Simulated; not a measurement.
Run report: CO, molecular dynamics (part 2 of 2)

Continued. System: CO (disordered cell, 20 atoms in the cell). Method: DFT PBE-D3(BJ), scalar-relativistic, plane waves, PAW, no spin polarisation; cutoff 420 eV, 1×1×1 k-mesh, Fermi–Dirac smearing of 0.05 eV. It belongs to a series of runs on one base structure; here: dynamics from the last frame of the run before.

Geometry of the input (Å; fractional positions):
```
7.7418  0.0000  0.0000
0.0000  7.7418  0.0000
0.0000  0.0000  7.7418
O  1.0011  0.2676  0.2083
C  1.0774  0.2140  0.0942
O  0.1315  0.7061  0.4568
C  0.2612  0.7534  0.4924
O  0.8844  0.8529  0.2266
C  0.7601  0.8335  0.1465
O  0.5256  0.2744  0.5839
C  0.4853  0.1462  0.6401
O  1.0021  0.3982  0.6320
C  1.1157  0.3447  0.7054
O  0.2582  0.8363  -0.0403
C  0.2469  0.7156  0.0356
O  0.8821  1.0088  0.5893
C  0.9353  0.9746  0.7231
O  0.4354  0.2018  0.1364
C  0.5237  0.2400  0.0235
O  0.6081  0.6502  0.5153
C  0.6604  0.5669  0.4019
O  0.7174  0.5250  0.8973
C  0.5805  0.5425  0.8411
```

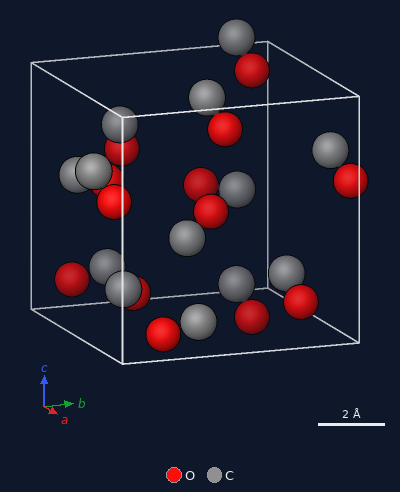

**Figure 1.** The geometry at step 200 of the log (spheres-only view of the cell of the calculation, seen slightly off an axis).

Output, continued:
```
--- Forces (eV/Å), atoms counted from 1 ---
  atom   1  O      0.26065058    -0.20745866    -0.09577513
  atom   2  C     -0.17009320     0.02380729    -0.01368105
  atom   3  O     -0.91803358     0.05668806    -1.04086525
  atom   4  C      0.90013810    -0.01357828     1.01344503
  atom   5  O      0.36282368     0.01887611    -0.36268709
  atom   6  C     -0.01295124    -0.25136799    -0.30905306
  atom   7  O     -1.29582712    -0.82821977     0.38229998
  atom   8  C      0.96172675     1.03968685     0.12814932
  atom   9  O      0.43133148     0.67795712     0.12002700
  atom  10  C     -0.52752481    -0.68420796    -0.28487713
  atom  11  O      0.50713959     0.63787297     0.29142573
  atom  12  C     -0.49458630    -0.49593673    -0.11282924
  atom  13  O      0.30697773    -0.72237135     0.33037222
  atom  14  C     -0.24333227     0.86539113    -0.33257259
  atom  15  O      0.34239593     2.37469043     0.24020213
  atom  16  C     -0.26881885    -2.41016761    -0.16526073
  atom  17  O     -0.15945641     0.36276933     0.54583696
  atom  18  C      0.01872021    -0.37399271    -0.47189499
  atom  19  O     -0.42302791     1.02246762     0.70057551
  atom  20  C      0.42174693    -1.09287745    -0.56285268
  max |Σ_I F_I| component: 2.84e-5 eV/Å
--- MD trajectory: 400 steps, t = 0.0 → 400.0 fs ---
  final state: T = 359.6 K   F+E_penalty+E_count = -8166.44715741 eV   E_kin = 0.929692 eV
```

Trajectory as extended XYZ (Å, eV, eV/Å), 11 of the 401 frames kept, from step=0 to step=400:
```
20
Lattice="7.7418 0.0000 0.0000 0.0000 7.7418 0.0000 0.0000 0.0000 7.7418" Properties=species:S:1:pos:R:3:forces:R:3 step=0 time_fs=0.0 energy=-8166.42653 temperature=380.0
O     7.7506    2.0717    1.6128    0.3198  -0.1810  -0.4205
C     8.3411    1.6564    0.7293   -0.5413   0.2318   0.4761
O     1.0181    5.4663    3.5368   -3.5435  -1.3725  -0.9452
C     2.0225    5.8323    3.8122    3.4131   1.4639   0.9440
O     6.8469    6.6031    1.7545   -1.7390  -0.1944  -1.2510
C     5.8845    6.4525    1.1344    1.7227   0.3912   1.1002
O     4.0687    2.1245    4.5202    0.2550   0.6994  -0.4683
C     3.7572    1.1322    4.9552   -0.2912  -0.9490   0.3861
O     7.7580    3.0830    4.8930   -0.8834   0.3849  -0.4851
C     8.6372    2.6687    5.4613    0.8820  -0.3129   0.4988
O     1.9988    6.4744   -0.3123    0.2924   2.8285  -1.7804
C     1.9115    5.5400    0.2759   -0.2365  -2.8585   1.7661
O     6.8286    7.8098    4.5623    0.4015  -0.2786   1.0645
C     7.2409    7.5453    5.5979   -0.5327   0.1935  -1.0153
O     3.3705    1.5621    1.0559    0.9942   0.4251  -0.9991
C     4.0546    1.8582    0.1821   -0.9951  -0.8466   1.2784
O     4.7075    5.0339    3.9897    1.2767  -1.4940  -2.3088
C     5.1123    4.3887    3.1113   -0.9833   1.5146   2.0392
O     5.5543    4.0644    6.9469   -1.5771   0.5033  -0.9032
C     4.4943    4.2001    6.5112    1.7657  -0.1488   1.0234
20
Lattice="7.7418 0.0000 0.0000 0.0000 7.7418 0.0000 0.0000 0.0000 7.7418" Properties=species:S:1:pos:R:3:forces:R:3 step=40 time_fs=40.0 energy=-8166.50552 temperature=408.9
O     7.9867    2.0783    1.5440   -0.0263  -0.0429  -0.0241
C     7.9313    1.4207    0.6191    0.0304   0.2078   0.1928
O     0.7746    5.6444    3.4323    2.3792   0.0311   0.6512
C     1.9009    5.7559    3.6665   -2.3818  -0.0394  -0.4934
O     6.7611    6.2799    1.6277   -0.3972   0.1929  -0.4694
C     5.6969    6.0957    1.2662    0.3893   0.3180   0.0827
O     4.0759    1.9516    4.5935   -0.8430  -1.5920   0.8453
C     3.5340    1.0778    5.1189    0.9432   1.3581  -0.9544
O     7.8193    3.1642    4.9737   -0.3436   0.1381  -0.1720
C     8.7548    2.6808    5.3862    0.2488  -0.0858   0.2096
O     2.1400    6.5385   -0.4710   -0.0678  -1.4370   1.8583
C     2.1109    5.8291    0.4425    0.1002   1.3797  -1.9234
O     6.9816    7.6900    4.6070   -0.0405   0.1123   0.2662
C     7.2178    7.5674    5.7134   -0.1977  -0.1776  -0.3092
O     3.4598    1.7564    1.1335   -0.4161   0.2071   0.4421
C     4.1712    1.2779    0.3977    0.4551  -0.2218  -0.3545
O     4.4997    4.8404    3.9071   -0.8998   0.9217   1.6271
C     5.0987    4.3785    3.0850    1.0565  -1.2249  -1.5296
O     5.6927    4.3001    6.7043    1.0032   0.1304  -0.0306
C     4.5800    4.1234    6.7113   -0.9921  -0.1759   0.0854
20
Lattice="7.7418 0.0000 0.0000 0.0000 7.7418 0.0000 0.0000 0.0000 7.7418" Properties=species:S:1:pos:R:3:forces:R:3 step=80 time_fs=80.0 energy=-8166.58862 temperature=391.7
O     8.2067    1.9103    1.5113    0.3809   0.2377   0.7252
C     7.6635    1.5419    0.5943   -0.4104  -0.1629  -0.6539
O     0.6898    5.5158    3.4415   -0.0526  -0.1420   0.0200
C     1.7481    5.9235    3.4486    0.1280   0.1885   0.0887
O     6.6324    6.0866    1.3800    2.0948   0.2845  -0.0123
C     5.5174    6.0124    1.3498   -1.9940  -0.0102  -0.1571
O     3.9909    1.5471    4.7041    1.0665   0.9558  -0.9505
C     3.3280    0.8824    5.3193   -0.8341  -1.0754   0.8143
O     7.8989    3.1450    4.9435    0.9312  -0.6073   0.4472
C     8.8209    2.6504    5.4082   -1.0997   0.6818  -0.3923
O     2.2090    6.6370   -0.4722   -0.0799   0.6365  -1.3589
C     2.2020    6.1151    0.5206   -0.0263  -0.8409   1.2769
O     6.9705    7.7204    4.6011   -0.0406   0.2108  -0.3396
C     6.9200    7.3851    5.6812   -0.0705  -0.1891   0.3698
O     3.4909    1.8772    1.1030    0.9544  -1.3522  -0.3780
C     4.1849    1.0193    0.7795   -0.9647   1.3761   0.4810
O     4.4919    4.8012    3.8697    1.3080  -2.1600  -1.5823
C     4.9968    3.9992    3.1935   -1.2953   1.9999   1.7093
O     5.7700    4.4379    6.5456   -0.7988  -0.4797   0.3722
C     4.8319    3.9576    6.9901    0.8031   0.4482  -0.4798
20
Lattice="7.7418 0.0000 0.0000 0.0000 7.7418 0.0000 0.0000 0.0000 7.7418" Properties=species:S:1:pos:R:3:forces:R:3 step=120 time_fs=120.0 energy=-8166.45066 temperature=425.9
O     8.3628    1.5553    1.4772   -1.5037   0.7635  -1.4041
C     7.6114    1.9731    0.7059    1.3844  -0.8045   1.4789
O     0.7189    5.3907    3.4930    0.2382   0.2313  -0.0895
C     1.5536    6.1639    3.4579   -0.1127  -0.1407   0.1018
O     6.4737    5.9805    1.1141   -3.8161   0.3776   1.2158
C     5.3357    6.0311    1.4110    3.9699  -0.0457  -1.0210
O     4.0983    1.2650    4.7776   -0.0504  -0.1433   0.1171
C     3.3289    0.6227    5.3148    0.1095   0.0989  -0.2267
O     8.0256    3.0848    4.8869   -0.9637   0.6131  -0.9071
C     8.7155    2.5250    5.5717    0.9304  -0.6532   0.9788
O     2.2327    6.7058   -0.4511   -0.0665   0.0856  -0.5237
C     2.1057    6.2781    0.5859   -0.1036  -0.3851   0.5401
O     6.9913    7.7807    4.6730   -0.2864  -0.4138   0.7265
C     6.6683    7.2483    5.6313    0.2583   0.5200  -0.6897
O     3.4164    2.0484    1.0799   -0.8094   0.9190   0.0866
C     4.0599    1.1289    1.0478    0.7959  -0.9338  -0.0318
O     4.7003    4.6033    3.8723   -0.2345   0.7860   0.4410
C     4.8676    3.5782    3.4337    0.2806  -0.6673  -0.5031
O     5.8323    4.4655    6.5161    0.3422   0.1092  -0.5000
C     5.1707    3.9033    7.2381   -0.3623  -0.3167   0.2101
20
Lattice="7.7418 0.0000 0.0000 0.0000 7.7418 0.0000 0.0000 0.0000 7.7418" Properties=species:S:1:pos:R:3:forces:R:3 step=160 time_fs=160.0 energy=-8166.33968 temperature=382.6
O     8.2252    1.3142    1.1711    0.7875  -2.2640   0.5277
C     7.8109    2.3287    0.9688   -0.9411   2.2369  -0.4096
O     0.7244    5.3187    3.4650    0.4375   0.7482   0.1109
C     1.3347    6.2850    3.5165   -0.3833  -0.7803  -0.0873
O     6.3593    6.0732    0.9947    3.9159  -0.2077  -1.9348
C     5.4053    6.1962    1.5306   -3.7803   0.5771   2.1858
O     4.3278    0.9665    4.9026    0.1030   0.3231  -0.0731
C     3.3708    0.3995    5.1150   -0.4694  -0.1591   0.0737
O     8.0856    2.9354    4.8436    0.6737  -0.7189   1.0366
C     8.6518    2.4097    5.6916   -0.6058   0.7143  -1.0258
O     2.2789    6.6162   -0.3288   -0.6335  -0.6830   1.9718
C     1.9481    6.2742    0.7240    0.6737   0.5428  -2.1617
O     7.0034    7.8106    4.7465   -0.0666  -0.1267   0.1188
C     6.4369    7.3157    5.5984    0.3115  -0.0249   0.0044
O     3.2408    2.1835    1.0147    0.3131  -0.6673   0.1153
C     3.9301    1.3145    1.2828   -0.4301   0.5527  -0.2456
O     4.8201    4.3102    3.7778   -0.0646  -0.1673  -0.0492
C     4.8491    3.2772    3.3047    0.1903   0.3432   0.1375
O     5.8374    4.3396    6.5088   -0.6051  -0.6750   1.0311
C     5.3469    3.8829    7.4403    0.5738   0.4360  -1.3265
20
Lattice="7.7418 0.0000 0.0000 0.0000 7.7418 0.0000 0.0000 0.0000 7.7418" Properties=species:S:1:pos:R:3:forces:R:3 step=200 time_fs=200.0 energy=-8166.36928 temperature=404.6
O     7.9067    1.2715    0.8628    0.1442   3.1183   0.9497
C     7.9863    2.3942    1.1738   -0.4146  -3.1407  -0.7915
O     0.6666    5.2930    3.5956   -0.4616  -0.7356   0.1784
C     1.2515    6.2538    3.5013    0.4413   0.6737  -0.2506
O     6.2932    6.3981    1.0770   -2.8410  -0.3172   2.2404
C     5.3629    6.2907    1.7794    2.8411   0.4379  -2.1638
O     4.3155    0.7957    4.9236   -0.0882   0.3233  -0.1398
C     3.3386    0.2201    4.9432   -0.2696  -0.0567   0.1581
O     8.1734    2.7986    4.9009   -0.9915   0.4238  -1.5091
C     8.7530    2.5071    5.8123    1.0912  -0.4193   1.4132
O     2.3259    6.3259   -0.2678    0.9864   0.6600  -1.9222
C     1.8440    6.0043    0.6873   -0.9257  -0.7164   1.7217
O     7.0248    7.7460    4.9290   -0.4924  -0.3799   0.7967
C     6.4090    7.3173    5.7929    0.7882   0.2213  -0.6364
O     2.9871    2.1819    0.9865    0.5597  -0.4028   0.2420
C     3.8509    1.5290    1.3530   -0.6497   0.0659  -0.3981
O     4.8712    4.0029    3.8053   -0.0914  -0.0235  -0.0107
C     5.0747    3.1453    3.0896    0.2875   0.2011   0.2335
O     5.8139    4.0998    6.5908    1.0114   1.0310  -2.3180
C     5.4031    3.6676    7.5300   -0.9254  -0.9643   2.2065
20
Lattice="7.7418 0.0000 0.0000 0.0000 7.7418 0.0000 0.0000 0.0000 7.7418" Properties=species:S:1:pos:R:3:forces:R:3 step=240 time_fs=240.0 energy=-8166.57031 temperature=430.6
O     7.4970    1.4864    0.6596   -1.4886  -2.4577  -2.0106
C     7.9732    2.2555    1.2997    1.4012   2.4358   2.1874
O     0.6107    5.2362    3.9377    0.2100   0.4183  -0.1357
C     1.1094    6.1720    3.5213   -0.1423  -0.3937  -0.0938
O     6.2059    6.6274    1.2323    4.0646   0.9857  -2.3814
C     5.2989    6.3975    1.8052   -4.0615  -1.0504   2.5841
O     4.1597    0.7782    4.8637    0.3726   0.3688  -0.1050
C     3.2912    0.0625    4.9723   -0.4108  -0.3342   0.1445
O     8.2789    2.6909    4.9905    0.2574  -0.1459   0.3898
C     8.9768    2.5883    5.8832   -0.1926   0.0909  -0.4463
O     2.2874    6.0592   -0.1797   -1.3394  -1.3135   1.6848
C     1.6634    5.4569    0.5910    1.3467   1.3094  -1.7326
O     7.0530    7.6990    5.1331    0.6228   0.8012  -1.6520
C     6.6808    7.2803    6.1013   -0.6760  -0.7917   1.6074
O     2.9483    2.1473    0.8705   -0.8949   0.9254  -0.3557
C     3.6964    1.3631    1.1612    0.9563  -1.0325   0.3980
O     4.7856    3.7062    3.8836    0.4680  -0.2136  -0.4796
C     5.5884    3.3257    3.1662   -0.5336   0.2189   0.5271
O     5.7287    3.9894    6.6605   -0.5086  -0.6070   1.7771
C     5.4078    3.6304    7.7087    0.5485   0.7858  -1.9077
20
Lattice="7.7418 0.0000 0.0000 0.0000 7.7418 0.0000 0.0000 0.0000 7.7418" Properties=species:S:1:pos:R:3:forces:R:3 step=280 time_fs=280.0 energy=-8166.66784 temperature=441.9
O     7.1822    1.8528    0.5745    1.3100   0.6099   1.8445
C     7.7971    2.2094    1.4897   -1.1216  -0.8374  -1.7402
O     0.5768    5.2668    4.2075   -0.3177  -0.7012   1.0746
C     0.9230    5.8476    3.3113    0.5311   0.7439  -1.1624
O     6.0455    6.7387    1.4298   -3.1478  -0.9718   2.2933
C     5.1031    6.4569    2.0739    3.2100   0.9216  -2.1223
O     4.0032    0.8465    4.8809    0.5012   0.3052  -0.1722
C     3.2071    0.1005    5.1725   -0.4368  -0.4379   0.1378
O     8.2541    2.5023    5.1716    0.8323   0.0585   0.4931
C     9.2430    2.5989    5.7358   -0.8562   0.0085  -0.4813
O     2.2048    5.7883    0.0224    1.5222   1.8427  -0.5279
C     1.5334    4.9308    0.2627   -1.5098  -1.8082   0.5007
O     7.0011    7.6575    5.3426   -0.0587  -0.3510   0.6501
C     7.0731    7.0647    6.3153   -0.0496   0.3735  -0.6571
O     2.9805    2.0455    0.7620    0.3389  -0.5439   0.1618
C     3.5966    1.1119    0.9799   -0.3945   0.5820  -0.1380
O     4.8335    3.4326    3.6976   -0.4576  -0.0881   0.1017
C     5.9188    3.5970    3.4243    0.2524   0.0923  -0.1784
O     5.5009    3.9772    6.6351    0.2435   0.3299  -2.8389
C     5.4092    3.8568    7.7367   -0.3912  -0.1286   2.7612
20
Lattice="7.7418 0.0000 0.0000 0.0000 7.7418 0.0000 0.0000 0.0000 7.7418" Properties=species:S:1:pos:R:3:forces:R:3 step=320 time_fs=320.0 energy=-8166.59558 temperature=391.1
O     7.1276    2.1804    0.7186   -1.6415  -0.0268  -1.7435
C     7.8769    2.1185    1.5420    1.5543  -0.1539   1.8557
O     0.6670    5.3082    4.3085    0.3948   0.3641  -1.6139
C     0.7012    5.6286    3.2068    0.0783  -0.3942   1.3732
O     5.8583    6.9514    1.9079    2.4183   1.2492  -1.5545
C     5.0084    6.5064    2.4668   -2.3658  -1.2133   1.5941
O     4.0573    0.8765    4.9234   -1.0535  -1.1387   0.5285
C     3.2317    0.1768    5.3109    1.1986   0.8884  -0.5664
O     8.4140    2.2791    5.3593    0.7362   0.3257   0.0982
C     9.4669    2.6639    5.5785   -0.8668  -0.1235  -0.1494
O     2.1013    5.4931    0.1483   -0.8300  -1.2025  -0.1769
C     1.3968    4.5952    0.0184    0.9664   1.3311   0.2156
O     6.9747    7.6339    5.6470   -0.3475   0.5592  -0.4091
C     7.3609    6.7441    6.2241    0.0424  -0.3806   0.6799
O     3.0592    1.9856    0.7174   -0.1610   0.5545   0.0222
C     3.4395    0.9221    0.7305    0.1770  -0.5321  -0.0212
O     4.9642    3.2495    3.4717    0.3737   0.2044   0.0881
C     5.9009    3.8368    3.7458   -0.6250  -0.3597  -0.2350
O     5.3916    4.0085    6.6131   -0.6700   0.5350   2.4180
C     5.1171    4.2487    7.7130    0.6210  -0.4864  -2.4035
20
Lattice="7.7418 0.0000 0.0000 0.0000 7.7418 0.0000 0.0000 0.0000 7.7418" Properties=species:S:1:pos:R:3:forces:R:3 step=360 time_fs=360.0 energy=-8166.51619 temperature=413.7
O     7.0843    2.4023    0.9754    1.2928  -0.7453   0.8140
C     8.0353    2.0124    1.4902   -1.5072   0.5248  -0.6698
O     1.0327    5.3479    4.2606    0.6360  -0.1863   1.4149
C     0.6736    5.4934    3.2084   -0.5120   0.1722  -1.5392
O     5.7663    7.3000    2.4653   -1.3002  -1.4652   0.8494
C     5.0543    6.5216    2.9371    1.3011   1.5092  -1.0018
O     4.1770    0.9361    4.9297    1.5289   1.3208  -0.5565
C     3.3849    0.2137    5.2454   -1.4628  -1.5015   0.5753
O     8.6660    2.0680    5.4599   -1.2806  -0.9079  -0.2190
C     9.5386    2.7677    5.5560    1.1799   1.0022   0.0664
O     1.9927    5.2718    0.2086    0.4064   0.4381   0.1686
C     1.3098    4.4157   -0.0703   -0.2180  -0.1846  -0.0986
O     6.9090    7.6287    5.9292    0.0773  -0.3623   0.1295
C     7.3227    6.6471    6.3314   -0.2686   0.4676  -0.0257
O     3.2584    1.9750    0.5488    0.1406  -2.3505  -0.1099
C     3.2897    0.8197    0.4873   -0.0189   2.3245   0.2069
O     5.0846    3.1960    3.1998   -0.5475  -0.5945  -0.6235
C     5.6099    3.7966    3.9962    0.6134   0.5511   0.1646
O     5.3501    4.0285    6.6057    0.2639  -0.7874  -0.7011
C     5.0203    4.6007    7.5144   -0.3248   0.7749   1.1553
20
Lattice="7.7418 0.0000 0.0000 0.0000 7.7418 0.0000 0.0000 0.0000 7.7418" Properties=species:S:1:pos:R:3:forces:R:3 step=400 time_fs=400.0 energy=-8166.44716 temperature=359.6
O     6.9778    2.3875    1.2264    0.2607  -0.2075  -0.0958
C     7.9922    2.0150    1.5743   -0.1701   0.0238  -0.0137
O     1.4292    5.3781    4.0370   -0.9180   0.0567  -1.0409
C     0.6611    5.3792    3.1849    0.9001  -0.0136   1.0134
O     5.7363    7.5152    2.9764    0.3628   0.0189  -0.3627
C     5.1231    6.6201    3.3022   -0.0130  -0.2514  -0.3091
O     4.3438    0.9471    4.9602   -1.2958  -0.8282   0.3823
C     3.5208    0.1458    4.9933    0.9617   1.0397   0.1281
O     8.9242    1.9731    5.3084    0.4313   0.6780   0.1200
C     9.6765    2.8159    5.4926   -0.5275  -0.6842  -0.2849
O     1.9807    5.2256    0.2092    0.5071   0.6379   0.2914
C     1.3871    4.3437   -0.1677   -0.4946  -0.4959  -0.1128
O     6.7846    7.6055    6.1678    0.3070  -0.7224   0.3304
C     7.1396    6.5943    6.5646   -0.2433   0.8654  -0.3326
O     3.3523    1.8980    0.5576    0.3424   2.3747   0.2402
C     3.2161    0.7957    0.4590   -0.2688  -2.4102  -0.1653
O     5.1376    3.1832    2.9236   -0.1595   0.3628   0.5458
C     5.3623    3.7979    3.8576    0.0187  -0.3740  -0.4719
O     5.2756    3.8891    6.8200   -0.4230   1.0225   0.7006
C     4.9606    4.8532    7.3537    0.4217  -1.0929  -0.5629
```

Results in brief:

| quantity | value |
| --- | --- |
| outcome | finished |
| mean temperature over the second half | 426 K |
| trajectory | 400 steps, 400 fs |
| ensemble | nvt_langevin |
| temperature in the input | 400.0 K |
| time step | 1 fs |
| electrons treated | 100 |
| potential energy (free energy of the electrons) (last step) | −8166.4472 eV |
| Fermi energy (last step) | −1.287 eV |
| largest force (length of the vector) (last step) | 2.431 eV/Å |
| wall time | 13 min |
| peak memory | 0.52 GiB |

Remarks:

The input asks for low accuracy. The k-point mesh may be coarse for a cell of this size, so the results may not be converged. So short a trajectory is not equilibrated. The logged temperature at the start can lie below the typed one, since it is counted over all degrees of freedom.

Hardware: one thread of AMD EPYC 7R43 (Zen 3). The host was shared, and the program was a development build.
